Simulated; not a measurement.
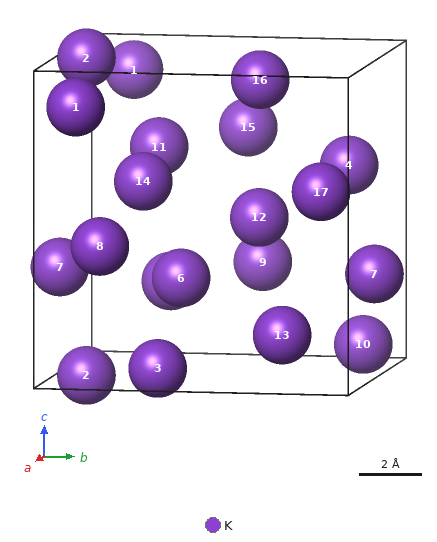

**Figure 1.** The starting structure (spheres-only view of the cell of the calculation, seen slightly off an axis; atoms are numbered from 1 in the order of the input).

**Molecular dynamics of K (part 1 of 4)**

K (defect cell, 17 atoms in the cell), computed with DFT PBE, scalar-relativistic, plane waves, PAW, no spin polarisation.

One setting was made poor on purpose. It belongs to a series of runs on one base structure; here: dynamics from the last frame of the run before. Figures and captions count atoms from 1; the log counts them from 0 in places.

Output
```
Warning: md: disabling space-group detection — thermal motion breaks the input geometry's symmetry, so no spatial operation reduces the k-mesh or symmetrises the density; time reversal is kept, so that k and −k are solved as one point where they differ and the mesh holds both, and exact exchange and, on two spinor components, a DFT+U term hold to it where the run has them: on two components no moment then forms, and a state that bears one, which a typed moment (crystal.atoms[].spin; refused beside efield: under a hybrid functional) reaches, can lie lower, under hf by electronvolts; crystal.symmetry.detect: false (a key that needs symmetry detection or time reversal refuses this as the deck is read) with time_reversal: false beside it drops time reversal too
Engine: dft, aarch64-unknown-linux-gnu
Pseudopotentials: kind: paw
Pseudopotential: K, paw, valence charge 9, recommended cutoff 420 eV (normal), K.paw
Functional definition: PBE
  parameter kappa = 0.804
  parameter beta = 0.06672455060314922
  exchange = pbe_x(kappa = kappa, mu = beta*pi^2/3)
  correlation = pbe_c(beta = beta)
Crystal: 17 atoms, lattice volume = 1144.445 Å³
Basis set: ecut = 420 eV, 22335 PW (Γ), exchange–correlation on 144×144×144 points (8 copies of the dense FFT grid, shifted against one another)
Bands: 94, of which v1, the nominal top of the filled ones, is band 77 counted from 1 (76 counted from 0)
Symmetry: 1 space group operations
k-points: 1
Non-local potential: K, projectors of the file, l = 0: 3, l = 1: 2, l = 2: 2
PAW form: soft (Blöchl's): semilocal exchange-correlation on the pseudo side does not see the compensation charge
PAW one-centre angular grid: K, 110 points (default); XC on 64 Gauss nodes
Initial density: superposition of atomic densities (neutral atoms: chi_scale 0, normalization atom), corrected by the library's trained network
Initial wavefunctions: pseudopotential atomic-orbital guess
Functional: x = pbe(κ = 0.804, μ = 0.2195149727645171), c = pbe(β = 0.06672455060314922)
SCF iter   1: F=—  HF=-26138.087285 eV  |F-HF|=—  |Δ(HF+E_count)|=         —  Δρ=1.29e-3  dr2=1.26e-1  ethr=1.77e-3  ⟨swp⟩=12.0  Hψ=450  notcnv=0
preconditioner: auto → Resta (q_TF=auto, 1.951 Å⁻¹)  ε∞=6.9  [insulator: Δε(μ)=0.970 eV  Ē_g=1.864 eV  σ=0.050 eV  W_gap=0.53  n_scr=146 (ndim 8)  ℏωp=4.5 eV  f_vac=0.000  D(μ)=41.05/eV (n_scr^D=304)  ε∞_Penn≈6.9]
SCF iter   2: F=—  HF=-26138.084950 eV  |F-HF|=—  |Δ(HF+E_count)|=   2.34e-3  Δρ=8.04e-4  dr2=4.50e-2  ethr=8.25e-5  ⟨swp⟩=3.0  Hψ=114  notcnv=0
SCF iter   3: F=—  HF=-26138.082252 eV  |F-HF|=—  |Δ(HF+E_count)|=   2.70e-3  Δρ=2.77e-4  dr2=5.50e-3  ethr=2.94e-5  ⟨swp⟩=2.0  Hψ=104  notcnv=0
SCF iter   4: F=—  HF=-26138.082036 eV  |F-HF|=—  |Δ(HF+E_count)|=   2.16e-4  Δρ=1.48e-4  dr2=9.50e-4  ethr=3.59e-6  ⟨swp⟩=2.0  Hψ=97  notcnv=0
SCF iter   5: F=—  HF=-26138.082163 eV  |F-HF|=—  |Δ(HF+E_count)|=   1.27e-4  Δρ=4.76e-5  dr2=9.51e-5  ethr=6.21e-7  ⟨swp⟩=2.0  Hψ=112  notcnv=0
SCF iter   6: F=—  HF=-26138.082199 eV  |F-HF|=—  |Δ(HF+E_count)|=   3.62e-5  Δρ=1.85e-5  dr2=1.45e-5  ethr=6.21e-8  ⟨swp⟩=3.0  Hψ=182  notcnv=0
SCF iter   7: F=—  HF=-26138.082980 eV  |F-HF|=—  |Δ(HF+E_count)|=   7.81e-4  Δρ=6.88e-6  dr2=2.19e-6  ethr=9.50e-9  ⟨swp⟩=3.0  Hψ=172  notcnv=0
SCF iter   8: F=—  HF=-26138.082980 eV  |F-HF|=—  |Δ(HF+E_count)|=   2.91e-8  Δρ=2.45e-6  dr2=2.32e-7  ethr=1.43e-9  ⟨swp⟩=3.0  Hψ=163  notcnv=0
SCF iter   9: F=—  HF=-26138.082980 eV  |F-HF|=—  |Δ(HF+E_count)|=   1.20e-8  Δρ=8.52e-7  dr2=2.46e-8  ethr=1.52e-10  ⟨swp⟩=3.0  Hψ=173  notcnv=0
SCF iter  10: F=-26138.082980 eV  HF=-26138.082980 eV  |F-HF|=1.10e-9  |Δ(HF+E_count)|=   1.48e-9  Δρ=3.55e-7  dr2=2.90e-9  ethr=1.11e-11  ⟨swp⟩=4.0  Hψ=268  notcnv=0
SCF 1 converged in 10 iterations: F = -26138.082980 eV  dr2 = 2.90e-9
  greatest PAW one-centre occupation: 0.989 electrons in one spin orbital (limit 2), on the K atom at site 5 (counted from 0), in its partial waves of l = 0
md step     0: t =     0.00 fs  T =     0.0 K  F+E_penalty+E_count = -26138.08298042 eV  E_kin = 0.000000 eV  conserved = -26138.08298042 eV  (10 SCF iters)
Initial density: handed on by an earlier stage of this run
Initial wavefunctions: those handed on with the density
iter 1 solved again at ethr=1.61e-9 eV; its pass at ethr=3.10e-3 eV (dr2=2.46e-6 eV) is discarded
SCF iter   1: F=—  HF=-26138.085778 eV  |F-HF|=—  |Δ(HF+E_count)|=         —  Δρ=3.44e-6  dr2=8.75e-7  ethr=1.61e-9  ⟨swp⟩=3.0  Hψ=491  notcnv=0
preconditioner: auto → Resta (q_TF=auto, 1.951 Å⁻¹)  ε∞=6.9  [insulator: Δε(μ)=1.002 eV  Ē_g=1.861 eV  σ=0.050 eV  W_gap=0.56  n_scr=146 (ndim 8)  ℏωp=4.5 eV  f_vac=0.000  D(μ)=42.08/eV (n_scr^D=340)  ε∞_Penn≈6.9]
SCF iter   2: F=—  HF=-26138.085797 eV  |F-HF|=—  |Δ(HF+E_count)|=   1.83e-5  Δρ=1.73e-6  dr2=1.67e-7  ethr=5.72e-10  ⟨swp⟩=2.0  Hψ=95  notcnv=0
SCF iter   3: F=-26138.085797 eV  HF=-26138.085797 eV  |F-HF|=7.97e-10  |Δ(HF+E_count)|=   1.19e-8  Δρ=6.29e-7  dr2=1.42e-8  ethr=1.11e-11  ⟨swp⟩=3.0  Hψ=294  notcnv=0
SCF 2 converged in 3 iterations: F = -26138.085797 eV  dr2 = 1.42e-8
md step     1: t =     3.00 fs  T =     1.4 K  F+E_penalty+E_count = -26138.08579674 eV  E_kin = 0.002816 eV  conserved = -26138.08298301 eV  (3 SCF iters)
[... from here on the SCF iterations and repeated set-up lines of each step are left out, up to the last step ...]
SCF 3 converged in 4 iterations: F = -26138.094209 eV  dr2 = 1.51e-8
md step     2: t =     6.00 fs  T =     5.4 K  F+E_penalty+E_count = -26138.09420939 eV  E_kin = 0.011241 eV  conserved = -26138.08299074 eV  (4 SCF iters)
SCF 4 converged in 5 iterations: F = -26138.108110 eV  dr2 = 3.91e-9
md step     3: t =     9.00 fs  T =    12.2 K  F+E_penalty+E_count = -26138.10811040 eV  E_kin = 0.025215 eV  conserved = -26138.08300337 eV  (5 SCF iters)
md step     4: t =    12.00 fs  T =    21.6 K  F+E_penalty+E_count = -26138.12732256 eV  E_kin = 0.044633 eV  conserved = -26138.08302055 eV  (5 SCF iters)
md step     5: t =    15.00 fs  T =    33.5 K  F+E_penalty+E_count = -26138.15160350 eV  E_kin = 0.069356 eV  conserved = -26138.08304182 eV  (2 SCF iters)
md step     6: t =    18.00 fs  T =    48.0 K  F+E_penalty+E_count = -26138.18065098 eV  E_kin = 0.099210 eV  conserved = -26138.08306666 eV  (3 SCF iters)
md step     7: t =    21.00 fs  T =    64.8 K  F+E_penalty+E_count = -26138.21410932 eV  E_kin = 0.133991 eV  conserved = -26138.08309434 eV  (2 SCF iters)
md step     8: t =    24.00 fs  T =    83.9 K  F+E_penalty+E_count = -26138.25157672 eV  E_kin = 0.173469 eV  conserved = -26138.08312423 eV  (3 SCF iters)
md step     9: t =    27.00 fs  T =   105.1 K  F+E_penalty+E_count = -26138.29261295 eV  E_kin = 0.217395 eV  conserved = -26138.08315571 eV  (2 SCF iters)
md step    10: t =    30.00 fs  T =   128.4 K  F+E_penalty+E_count = -26138.33674753 eV  E_kin = 0.265503 eV  conserved = -26138.08318816 eV  (6 SCF iters)
md step    11: t =    33.00 fs  T =   153.5 K  F+E_penalty+E_count = -26138.38348772 eV  E_kin = 0.317516 eV  conserved = -26138.08322076 eV  (3 SCF iters)
md step    12: t =    36.00 fs  T =   180.4 K  F+E_penalty+E_count = -26138.43232662 eV  E_kin = 0.373152 eV  conserved = -26138.08325287 eV  (2 SCF iters)
md step    13: t =    39.00 fs  T =   208.9 K  F+E_penalty+E_count = -26138.48275066 eV  E_kin = 0.432126 eV  conserved = -26138.08328416 eV  (2 SCF iters)
md step    14: t =    42.00 fs  T =   238.9 K  F+E_penalty+E_count = -26138.53424684 eV  E_kin = 0.494158 eV  conserved = -26138.08331381 eV  (2 SCF iters)
md step    15: t =    45.00 fs  T =   270.3 K  F+E_penalty+E_count = -26138.58630935 eV  E_kin = 0.558971 eV  conserved = -26138.08334130 eV  (2 SCF iters)
md step    16: t =    48.00 fs  T =   302.8 K  F+E_penalty+E_count = -26138.63844554 eV  E_kin = 0.626300 eV  conserved = -26138.08336640 eV  (3 SCF iters)
md step    17: t =    51.00 fs  T =   336.5 K  F+E_penalty+E_count = -26138.69018126 eV  E_kin = 0.695891 eV  conserved = -26138.08338872 eV  (2 SCF iters)
md step    18: t =    54.00 fs  T =   371.1 K  F+E_penalty+E_count = -26138.74106548 eV  E_kin = 0.767508 eV  conserved = -26138.08340795 eV  (3 SCF iters)
md step    19: t =    57.00 fs  T =   406.6 K  F+E_penalty+E_count = -26138.79067417 eV  E_kin = 0.840928 eV  conserved = -26138.08342392 eV  (2 SCF iters)
md step    20: t =    60.00 fs  T =   442.9 K  F+E_penalty+E_count = -26138.83861351 eV  E_kin = 0.915952 eV  conserved = -26138.08343653 eV  (7 SCF iters)
md step    21: t =    63.00 fs  T =   479.8 K  F+E_penalty+E_count = -26138.88452225 eV  E_kin = 0.992397 eV  conserved = -26138.08344571 eV  (3 SCF iters)
md step    22: t =    66.00 fs  T =   517.4 K  F+E_penalty+E_count = -26138.92807347 eV  E_kin = 1.070103 eV  conserved = -26138.08345128 eV  (2 SCF iters)
md step    23: t =    69.00 fs  T =   555.5 K  F+E_penalty+E_count = -26138.96897558 eV  E_kin = 1.148933 eV  conserved = -26138.08345339 eV  (3 SCF iters)
md step    24: t =    72.00 fs  T =   594.1 K  F+E_penalty+E_count = -26139.00697258 eV  E_kin = 1.228769 eV  conserved = -26138.08345202 eV  (2 SCF iters)
md step    25: t =    75.00 fs  T =   633.2 K  F+E_penalty+E_count = -26139.04184388 eV  E_kin = 1.309515 eV  conserved = -26138.08344723 eV  (3 SCF iters)
md step    26: t =    78.00 fs  T =   672.6 K  F+E_penalty+E_count = -26139.07340338 eV  E_kin = 1.391094 eV  conserved = -26138.08343954 eV  (2 SCF iters)
md step    27: t =    81.00 fs  T =   712.4 K  F+E_penalty+E_count = -26139.10149823 eV  E_kin = 1.473448 eV  conserved = -26138.08342914 eV  (2 SCF iters)
md step    28: t =    84.00 fs  T =   752.6 K  F+E_penalty+E_count = -26139.12600715 eV  E_kin = 1.556537 eV  conserved = -26138.08341601 eV  (3 SCF iters)
md step    29: t =    87.00 fs  T =   793.1 K  F+E_penalty+E_count = -26139.14683841 eV  E_kin = 1.640335 eV  conserved = -26138.08340071 eV  (2 SCF iters)
md step    30: t =    90.00 fs  T =   834.0 K  F+E_penalty+E_count = -26139.16392777 eV  E_kin = 1.724829 eV  conserved = -26138.08338356 eV  (7 SCF iters)
md step    31: t =    93.00 fs  T =   875.2 K  F+E_penalty+E_count = -26139.17723618 eV  E_kin = 1.810018 eV  conserved = -26138.08336428 eV  (3 SCF iters)
md step    32: t =    96.00 fs  T =   916.7 K  F+E_penalty+E_count = -26139.18674759 eV  E_kin = 1.895908 eV  conserved = -26138.08334320 eV  (2 SCF iters)
md step    33: t =    99.00 fs  T =   958.6 K  F+E_penalty+E_count = -26139.19246679 eV  E_kin = 1.982513 eV  conserved = -26138.08332077 eV  (3 SCF iters)
md step    34: t =   102.00 fs  T =  1000.8 K  F+E_penalty+E_count = -26139.19441738 eV  E_kin = 2.069850 eV  conserved = -26138.08329726 eV  (2 SCF iters)
md step    35: t =   105.00 fs  T =  1043.4 K  F+E_penalty+E_count = -26139.19264000 eV  E_kin = 2.157938 eV  conserved = -26138.08327304 eV  (3 SCF iters)
md step    36: t =   108.00 fs  T =  1086.4 K  F+E_penalty+E_count = -26139.18719067 eV  E_kin = 2.246797 eV  conserved = -26138.08324776 eV  (2 SCF iters)
md step    37: t =   111.00 fs  T =  1129.7 K  F+E_penalty+E_count = -26139.17813945 eV  E_kin = 2.336445 eV  conserved = -26138.08322165 eV  (3 SCF iters)
md step    38: t =   114.00 fs  T =  1173.5 K  F+E_penalty+E_count = -26139.16556919 eV  E_kin = 2.426896 eV  conserved = -26138.08319523 eV  (2 SCF iters)
md step    39: t =   117.00 fs  T =  1217.6 K  F+E_penalty+E_count = -26139.14957460 eV  E_kin = 2.518158 eV  conserved = -26138.08316837 eV  (3 SCF iters)
md step    40: t =   120.00 fs  T =  1262.1 K  F+E_penalty+E_count = -26139.13026131 eV  E_kin = 2.610233 eV  conserved = -26138.08314154 eV  (7 SCF iters)
md step    41: t =   123.00 fs  T =  1307.0 K  F+E_penalty+E_count = -26139.10774514 eV  E_kin = 2.703115 eV  conserved = -26138.08311446 eV  (3 SCF iters)
md step    42: t =   126.00 fs  T =  1352.3 K  F+E_penalty+E_count = -26139.08215131 eV  E_kin = 2.796786 eV  conserved = -26138.08308705 eV  (3 SCF iters)
md step    43: t =   129.00 fs  T =  1398.0 K  F+E_penalty+E_count = -26139.05361370 eV  E_kin = 2.891217 eV  conserved = -26138.08305979 eV  (3 SCF iters)
md step    44: t =   132.00 fs  T =  1444.0 K  F+E_penalty+E_count = -26139.02227404 eV  E_kin = 2.986366 eV  conserved = -26138.08303214 eV  (2 SCF iters)
md step    45: t =   135.00 fs  T =  1490.3 K  F+E_penalty+E_count = -26138.98828105 eV  E_kin = 3.082174 eV  conserved = -26138.08300461 eV  (3 SCF iters)
md step    46: t =   138.00 fs  T =  1536.9 K  F+E_penalty+E_count = -26138.95178962 eV  E_kin = 3.178563 eV  conserved = -26138.08297808 eV  (3 SCF iters)
md step    47: t =   141.00 fs  T =  1583.7 K  F+E_penalty+E_count = -26138.91296005 eV  E_kin = 3.275439 eV  conserved = -26138.08295228 eV  (3 SCF iters)
md step    48: t =   144.00 fs  T =  1630.8 K  F+E_penalty+E_count = -26138.87195737 eV  E_kin = 3.372687 eV  conserved = -26138.08292647 eV  (2 SCF iters)
md step    49: t =   147.00 fs  T =  1677.9 K  F+E_penalty+E_count = -26138.82895095 eV  E_kin = 3.470168 eV  conserved = -26138.08290096 eV  (3 SCF iters)
md step    50: t =   150.00 fs  T =  1725.1 K  F+E_penalty+E_count = -26138.78411445 eV  E_kin = 3.567722 eV  conserved = -26138.08287654 eV  (7 SCF iters)
md step    51: t =   153.00 fs  T =  1772.2 K  F+E_penalty+E_count = -26138.73762612 eV  E_kin = 3.665166 eV  conserved = -26138.08285259 eV  (3 SCF iters)
md step    52: t =   156.00 fs  T =  1819.2 K  F+E_penalty+E_count = -26138.68966920 eV  E_kin = 3.762297 eV  conserved = -26138.08282889 eV  (3 SCF iters)
md step    53: t =   159.00 fs  T =  1865.9 K  F+E_penalty+E_count = -26138.64043266 eV  E_kin = 3.858888 eV  conserved = -26138.08280588 eV  (3 SCF iters)
md step    54: t =   162.00 fs  T =  1912.2 K  F+E_penalty+E_count = -26138.59011170 eV  E_kin = 3.954696 eV  conserved = -26138.08278337 eV  (3 SCF iters)
md step    55: t =   165.00 fs  T =  1958.0 K  F+E_penalty+E_count = -26138.53890786 eV  E_kin = 4.049456 eV  conserved = -26138.08276046 eV  (2 SCF iters)
md step    56: t =   168.00 fs  T =  2003.2 K  F+E_penalty+E_count = -26138.48702849 eV  E_kin = 4.142890 eV  conserved = -26138.08273767 eV  (3 SCF iters)
md step    57: t =   171.00 fs  T =  2047.6 K  F+E_penalty+E_count = -26138.43468497 eV  E_kin = 4.234697 eV  conserved = -26138.08271588 eV  (3 SCF iters)
md step    58: t =   174.00 fs  T =  2091.0 K  F+E_penalty+E_count = -26138.38208955 eV  E_kin = 4.324564 eV  conserved = -26138.08269466 eV  (2 SCF iters)
md step    59: t =   177.00 fs  T =  2133.4 K  F+E_penalty+E_count = -26138.32945050 eV  E_kin = 4.412155 eV  conserved = -26138.08267465 eV  (3 SCF iters)
md step    60: t =   180.00 fs  T =  2174.4 K  F+E_penalty+E_count = -26138.27696552 eV  E_kin = 4.497110 eV  conserved = -26138.08265683 eV  (7 SCF iters)
md step    61: t =   183.00 fs  T =  2214.1 K  F+E_penalty+E_count = -26138.22481360 eV  E_kin = 4.579044 eV  conserved = -26138.08264085 eV  (3 SCF iters)
md step    62: t =   186.00 fs  T =  2252.0 K  F+E_penalty+E_count = -26138.17314591 eV  E_kin = 4.657536 eV  conserved = -26138.08262747 eV  (3 SCF iters)
md step    63: t =   189.00 fs  T =  2288.1 K  F+E_penalty+E_count = -26138.12207642 eV  E_kin = 4.732127 eV  conserved = -26138.08261787 eV  (3 SCF iters)
md step    64: t =   192.00 fs  T =  2322.0 K  F+E_penalty+E_count = -26138.07167333 eV  E_kin = 4.802319 eV  conserved = -26138.08261214 eV  (3 SCF iters)
md step    65: t =   195.00 fs  T =  2353.6 K  F+E_penalty+E_count = -26138.02195232 eV  E_kin = 4.867568 eV  conserved = -26138.08260982 eV  (3 SCF iters)
md step    66: t =   198.00 fs  T =  2382.5 K  F+E_penalty+E_count = -26137.97287254 eV  E_kin = 4.927292 eV  conserved = -26138.08261089 eV  (3 SCF iters)
md step    67: t =   201.00 fs  T =  2408.4 K  F+E_penalty+E_count = -26137.92433603 eV  E_kin = 4.980872 eV  conserved = -26138.08261595 eV  (3 SCF iters)
md step    68: t =   204.00 fs  T =  2431.0 K  F+E_penalty+E_count = -26137.87619074 eV  E_kin = 5.027666 eV  conserved = -26138.08262434 eV  (2 SCF iters)
md step    69: t =   207.00 fs  T =  2450.0 K  F+E_penalty+E_count = -26137.82823685 eV  E_kin = 5.067026 eV  conserved = -26138.08263560 eV  (4 SCF iters)
md step    70: t =   210.00 fs  T =  2465.1 K  F+E_penalty+E_count = -26137.78023585 eV  E_kin = 5.098309 eV  conserved = -26138.08264915 eV  (10 SCF iters)
md step    71: t =   213.00 fs  T =  2476.1 K  F+E_penalty+E_count = -26137.73192152 eV  E_kin = 5.120904 eV  conserved = -26138.08266404 eV  (4 SCF iters)
md step    72: t =   216.00 fs  T =  2482.5 K  F+E_penalty+E_count = -26137.68301205 eV  E_kin = 5.134248 eV  conserved = -26138.08267937 eV  (4 SCF iters)
md step    73: t =   219.00 fs  T =  2484.3 K  F+E_penalty+E_count = -26137.63322259 eV  E_kin = 5.137848 eV  conserved = -26138.08269493 eV  (4 SCF iters)
md step    74: t =   222.00 fs  T =  2481.1 K  F+E_penalty+E_count = -26137.58227793 eV  E_kin = 5.131300 eV  conserved = -26138.08271037 eV  (4 SCF iters)
md step    75: t =   225.00 fs  T =  2472.9 K  F+E_penalty+E_count = -26137.52992536 eV  E_kin = 5.114311 eV  conserved = -26138.08272491 eV  (3 SCF iters)
```

Cost: the PBE dynamics run behind this (17 atoms in its input) took 8.6 min (wall time) on 2 threads of Arm Neoverse V1, with a peak memory of 0.73 GiB. The command was `dft run input.yaml --threads 2 --pin off --max-ram 5120MiB --backend cpu --events-out ev --progress --plain --runs-dir out`. The host was shared with other jobs. The program was a development build.
